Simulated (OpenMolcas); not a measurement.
## Run report: LiHO, single-point calculation

The run: single-point calculation of LiHO. Method and program: CASPT2/STO-3G (OpenMolcas 26.06).

A bond length was changed on purpose from its optimised value.

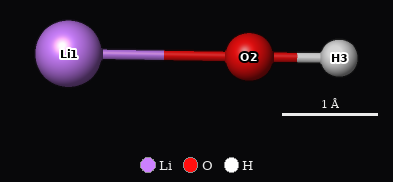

Fig. 1: The structure (ball-and-stick view, seen at a tilt; atoms are numbered from 1 in the order of the input). Sticks mark near contacts. Bond lengths as drawn: H–O 0.95 Å and Li–O 1.91 Å.

### Input file
```
* HLiO CASPT2
>>> EXPORT MOLCAS_PRINT=2

&GATEWAY
  BasLib = $CurrDir
  Coord = coord.xyz
  Basis = STO-3G
  Group = NoSym

&SEWARD

&RASSCF
  FileOrb = $CurrDir/step2.RasOrb
  Spin = 1
  Nactel = 8 0 0
  Inactive = 2
  Ras2 = 9
  OrbListing = Nothing
  OrbAppear = Compact

&CASPT2
  IPEA = 0.25
  Imaginary = 0.1
  Frozen = 1
```

### File coord.xyz
```
3

Li     1.216626     0.939830     0.757681
O     -0.135800    -0.106190    -0.084710
H     -0.810320    -0.624420    -0.504480
```

Hardware: 1 thread of Arm Neoverse V1, 24 GiB of memory available, shared host.

Run as:
```bash
export MOLCAS_MEM=1860
pymolcas step3.inp > step3.log
```

### Log
```
--- Start Module: gateway ---

                                              &GATEWAY

                       available to each process: 1.9 GB of memory, 1 thread

 Basis Set     1 Label: LI.STO-3G
 Basis set is read from library:.
 basistype.tbl is not found

 Basis Set     2 Label: O.STO-3G
 Basis set is read from library:.
 basistype.tbl is not found

 Basis Set     3 Label: H.STO-3G
 Basis set is read from library:.
 basistype.tbl is not found

++    Symmetry information:
      ---------------------

                    Character Table for C1

                             E
                    a        1  x, y, xy, Rz, z, xz, Ry, yz, Rx, I
--

++    Basis set information:
      ----------------------

      Basis set label: LI.STO-3G.........

      Electronic valence basis set:
      ------------------
      Associated Effective Charge   3.000000 au
      Associated Actual Charge      3.000000 au
      Nuclear Model: Point charge

      Shell  nPrim  nBasis  Cartesian Spherical Contaminant
         s       6       2        X
         p       3       1        X

      Basis set label: O.STO-3G.........

      Electronic valence basis set:
      ------------------
      Associated Effective Charge   8.000000 au
      Associated Actual Charge      8.000000 au
      Nuclear Model: Point charge

      Shell  nPrim  nBasis  Cartesian Spherical Contaminant
         s       6       2        X
         p       3       1        X

      Basis set label: H.STO-3G.........

      Electronic valence basis set:
      ------------------
      Associated Effective Charge   1.000000 au
      Associated Actual Charge      1.000000 au
      Nuclear Model: Point charge

      Shell  nPrim  nBasis  Cartesian Spherical Contaminant
         s       3       1        X
--

++    Molecular structure info:
      -------------------------

                    ************************************************
                    **** Cartesian Coordinates / bohr, angstrom ****
                    ************************************************

     Center  Label                x              y              z                     x              y              z
        1      LI1              2.299090       1.776021       1.431810              1.216626       0.939830       0.757681
        2      O2              -0.256625      -0.200670      -0.160079             -0.135800      -0.106190      -0.084710
        3      H3              -1.531283      -1.179983      -0.953329             -0.810320      -0.624420      -0.504480

                    ***************************************
                    *    InterNuclear Distances / bohr    *
                    ***************************************

               1 LI1           2 O2            3 H3
    1 LI1      0.000000
    2 O2       3.601818        0.000000
    3 H3       5.394312        1.792499        0.000000

                    *******************************************
                    *    InterNuclear Distances / angstrom    *
                    *******************************************

               1 LI1           2 O2            3 H3
    1 LI1      0.000000
    2 O2       1.906000        0.000000
    3 H3       2.854547        0.948550        0.000000
--

            Nuclear Potential Energy             11.68248544 au

--- Stop Module: gateway /rc=_RC_ALL_IS_WELL_ ---

--- Start Module: seward ---

                                              &SEWARD

                       available to each process: 1.9 GB of memory, 1 thread

               SEWARD will generate:
                  Multipole Moment integrals up to order  2
                  Kinetic Energy integrals
                  Nuclear Attraction integrals (point charge)
                  One-Electron Hamiltonian integrals
                  Velocity integrals
                  Orbital angular momentum around (  0.4364   0.3356   0.2716 )
                  Velocity quadrupole around (  0.4364   0.3356   0.2716 )
                  Two-Electron Repulsion integrals

                   Integrals are discarded if absolute value <: 1.00E-14
                   Integral cutoff threshold is set to       <: 1.00E-16

            Nuclear Potential Energy             11.68248544 au

      Basis set specifications :
      Symmetry species         a
      Basis functions           11

--- Stop Module: seward /rc=_RC_ALL_IS_WELL_ ---

--- Start Module: rasscf ---

                                              &RASSCF

                       available to each process: 1.9 GB of memory, 1 thread

      Header of the ONEINT file:
      --------------------------

      OrdInt status: non-squared

      Cartesian coordinates in angstrom:
      -----------------------------------------------------
      No.  Label        X            Y            Z
      -----------------------------------------------------
       1   LI1        1.21662600   0.93983000   0.75768100
       2   O2        -0.13580000  -0.10619000  -0.08471000
       3   H3        -0.81032000  -0.62442000  -0.50448000
      -----------------------------------------------------
      Nuclear repulsion energy =   11.68248544

++    Wave function specifications:
      -----------------------------

      Number of closed shell electrons           4
      Number of electrons in active shells       8
      Max number of holes in RAS1 space          0
      Max nr of electrons in RAS3 space          0
      Number of inactive orbitals                2
      Number of active orbitals                  9
      Number of secondary orbitals               0
      Spin quantum number                      0.0
      State symmetry                             1
--

++    Orbital specifications:
      -----------------------

      Symmetry species                           1
                                                 a
      Frozen orbitals                            0
      Inactive orbitals                          2
      Active orbitals                            9
      RAS1 orbitals                              0
      RAS2 orbitals                              9
      RAS3 orbitals                              0
      Secondary orbitals                         0
      Deleted orbitals                           0
      Number of basis functions                 11
--

++    CI expansion specifications:
      ----------------------------

      Number of CSFs                          5292
      Number of spin combinations             8001
      Number of determinants                 15876
      Number of root(s) required                 1
      Root chosen for geometry opt.              1
      CI root used                               1

      highest root included in the CI            1
      max. size of the explicit Hamiltonian    200
--

++    Optimization specifications:
      ----------------------------

      RASSCF algorithm: Conventional
      Maximum number of macro iterations       200
      Maximum number of SX iterations          100
      Threshold for RASSCF energy            1.000E-08
      Threshold for max MO rotation          1.000E-01
      Threshold for max BLB element          1.000E-04
      Level shift parameter                  5.000E-01
      Make Quasi-Newton update
--

      The MO-coefficients are taken from the file:
      step2.RasOrb
      Title: RASSCF average (pseudo-natural) orbitals

      Total molecular charge    0.00

      ************************************************************************************************************************
      *                                            Wave function control section                                             *
      ************************************************************************************************************************

                                         RASSCF iterations: Energy and convergence statistics
                                         ----------------------------------------------------

          iter iter root      energy       change     param      element    value   shift minimum  type update hh:mm:ss
 Nr of preliminary CI iterations:   7
        1   1    4    1   -81.79110369    0.00E+00   2.63E-05    1  10 1  3.50E-05   0.00   0.00    SX    NO    0:00:00
        2   1    3    1   -81.79110369   -3.07E-10  -7.00E-06    2  10 1  3.09E-06   0.00   0.00    SX    NO    0:00:00
        3   1    2    1   -81.79110369   -5.93E-12  -1.42E-06    2  10 1  6.20E-07   0.00   0.00    SX    NO    0:00:00
        4   8    4    1   -81.79110902   -5.33E-06* -2.45E-05    1  10 1 -3.48E-05   0.00   0.00    SX    NO    0:00:00
        5   1    3    1   -81.79110902   -2.98E-10  -7.64E-06    2  10 1 -2.98E-06   0.00   1.10    QN   YES    0:00:00
      Convergence after  5 iterations
        6   1    3    1   -81.79110902   -5.74E-12  -7.64E-06    1  10 1  3.78E-07   0.00   1.10    QN   YES    0:00:00

      ************************************************************************************************************************
                                                      Wave function printout:
                       occupation of active orbitals, and spin coupling of open shells (u,d: Spin up or down)
      ************************************************************************************************************************

      Note: transformation to natural orbitals
      has been made, which may change the order of the CSFs.

      printout of CI-coefficients larger than  0.05 for root  1
      energy=     -81.791109
      conf/sym  111111111     Coeff  Weight
             1  222200000  -0.94441 0.89190
            27  222000200   0.11361 0.01291
            41  22ud0ud00  -0.10959 0.01201
            64  2u2d00u0d  -0.05122 0.00262
            84  220202000   0.11361 0.01291
           108  2ud20u00d   0.05122 0.00262
           141  202200002   0.06977 0.00487
           174  22uu0dd00   0.14865 0.02210
           239  22u00d200  -0.06859 0.00471
           357  220u02d00   0.06859 0.00471

      Natural orbitals and occupation numbers for root  1
      sym 1:   1.989114   1.965711   1.908771   1.908771   0.000101   0.089776   0.089776   0.020631   0.027349

      ************************************************************************************************************************
      *                                                    Final results                                                     *
      ************************************************************************************************************************

++    Final optimization conditions:
      ------------------------------

      Average CI energy                             -81.79110902
      RASSCF energy for state  1                    -81.79110902
      Super-CI energy                                -0.00000000
      RASSCF energy change                            0.00000000
      Max change in MO coefficients               7.556E-06
      Max non-diagonal density matrix element    -7.636E-06
      Maximum BLB matrix element                  3.776E-07
      (orbital pair   1,  10 in symmetry   1)
      Norm of electronic gradient            4.369E-07
--

      Final state energy(ies):
      ------------------------

::    RASSCF root number  1 Total energy:    -81.79110902
      Von Neumann Entropy (Root   1) =  0.71636

      Mulliken population analysis for root number:  1
      -----------------------------------------------

++    Molecular charges:
      ------------------

      Mulliken charges per centre
      ---------------------------

                LI1     O2      H3
      Total    3.0246  8.1818  0.7936

      N-E     -0.0246 -0.1818  0.2064

      Total electronic charge=   12.000000

      Total            charge=   -0.000000
--

      Expectation values of various properties for root number:  1
      -----------------------------------------------------------

++    Molecular properties:
      ---------------------

      Charge (e):
                      =   -0.0000
      Dipole Moment (debye):
      Origin of the operator (angstrom)=    0.2309    0.1776    0.1437
                   X=  3.0092E-01               Y=  2.2618E-01               Z=  1.8674E-01           Total=  4.2022E-01
      Quadrupole Moment (debye*angstrom):
      Origin of the operator (angstrom)=    0.2309    0.1776    0.1437
                  XX= -6.3645E+00              XY=  3.3063E+00              XZ=  2.6744E+00              YY= -8.1168E+00
                  YZ=  2.0580E+00              ZZ= -8.9964E+00
      In traceless form (debye*angstrom)
                  XX=  2.1921E+00              XY=  4.9594E+00              XZ=  4.0116E+00              YY= -4.3639E-01
                  YZ=  3.0870E+00              ZZ= -1.7557E+00
--

      Average orbitals are written to the RASORB file
      Natural orbitals for root   1 are written to the RASORB.1 file
      Spin density orbitals for root   1 are written to the SPDORB.1 file

--- Stop Module: rasscf /rc=_RC_ALL_IS_WELL_ ---

--- Start Module: caspt2 ---

                                              &CASPT2

                       available to each process: 1.9 GB of memory, 1 thread

 ###############################################################################
 ###    WARNING: User changed nr of frozen orbitals.                         ###
 ###############################################################################

++    Wave function specifications:
      -----------------------------

      Number of closed shell electrons           2
      Number of electrons in active shells       8
      Max number of holes in RAS1 space          0
      Max number of electrons in RAS3 space      0
      Number of inactive orbitals                1
      Number of active orbitals                  9
      Number of secondary orbitals               0
      Spin quantum number                      0.0
      State symmetry                             1
      Number of CSFs                          5292
      Number of CASSCF root(s) available         1
      CASPT2 state passed to geometry opt.       1
      A file JOBMIX will be created
      This is a CASSCF or RASSCF reference function
--

++    Orbital specifications:
      -----------------------

      Symmetry species                           1
                                                 a
      Frozen orbitals                            1
      Inactive orbitals                          1
      Active orbitals                            9
      Secondary orbitals                         0
      Deleted orbitals                           0
      Number of basis functions                 11
--

++    CASPT2 specifications:
      ----------------------

      Type of calculation                        SS-CASPT2
      Fock operator                              state-specific
      IPEA shift                                 0.25
      Real shift                                 0.00
      Imaginary shift                            0.10
      The input orbitals will be transformed to quasi-canonical
--

--------------------------------------------------------------------------------
 Estimated memory requirements:
  POLY3 :                   993050
  RHS:                      517743
  SIGMA :                   252916
  PRPCTL:                        0
 Available workspace:    232461260

++ CASPT2 computation for group   1

********************************************************************************
 Multi-State initialization phase begins for group   1
--------------------------------------------------------------------------------
********************************************************************************
 Compute H0 matrices for state    1
--------------------------------------------------------------------------------
--------------------------------------------------------------------------------
 H0 matrices have been computed.

********************************************************************************
  CASPT2 EQUATION SOLUTION
--------------------------------------------------------------------------------

  Total nr of CASPT2 parameters:
   Before reduction:         774
   After  reduction:         761

 Variance of |WF0>:       0.0014602850

 The contributions to the second order correlation energy in atomic units.
-----------------------------------------------------------------------------------------------------------------------------
  IT.      VJTU        VJTI        ATVX        AIVX        VJAI        BVAT        BJAT        BJAI        TOTAL       RNORM
-----------------------------------------------------------------------------------------------------------------------------
-----------------------------------------------------------------------------------------------------------------------------

  FINAL CASPT2 RESULT:

      Reference energy:         -81.7911090247
      E2 (Non-variational):      -0.0003368089
      Shift correction:          -0.0000002213
      E2 (Variational):          -0.0003370302
      Total energy:             -81.7914460549
      Residual norm:              0.0000009414
      Reference weight:           0.99992

      Contributions to the CASPT2 correlation energy
      Active & Virtual Only:          0.0000000000
      One Inactive Excited:          -0.0001135544
      Two Inactive Excited:          -0.0002232545

++ Denominators, etc.
--------------------------------------------------------------------------------------------------------------
 Report on small energy denominators, large coefficients, and large energy contributions.
CASE  SYMM ACTIVE-MIX  NON-ACTIVE INDICES          DENOMINATOR     RHS VALUE       COEFFICIENT     CONTRIBUTION
--

   (Skipping property calculation,
    use PROP keyword to activate)
--

  Total CASPT2 energies:
::    CASPT2 Root  1     Total energy:    -81.79144605

  A NEW JOBIPH FILE NAMED 'JOBMIX' IS PREPARED.
********************************************************************************
--- Stop Module: caspt2 /rc=_RC_ALL_IS_WELL_ ---
--- Module caspt2 spent 1 second ---

.##################.
.# Happy landing! #.
.##################.

    Timing: Wall=3.14 User=2.70 System=0.42
```

### Summary

| quantity | value |
| --- | --- |
| outcome | converged |
| total energy | −81.791446 hartree |
| CASSCF energy | −81.791109 hartree |
| basis functions | 11 |
| wall time | 3.6 s |
| peak memory | 0.37 GiB |
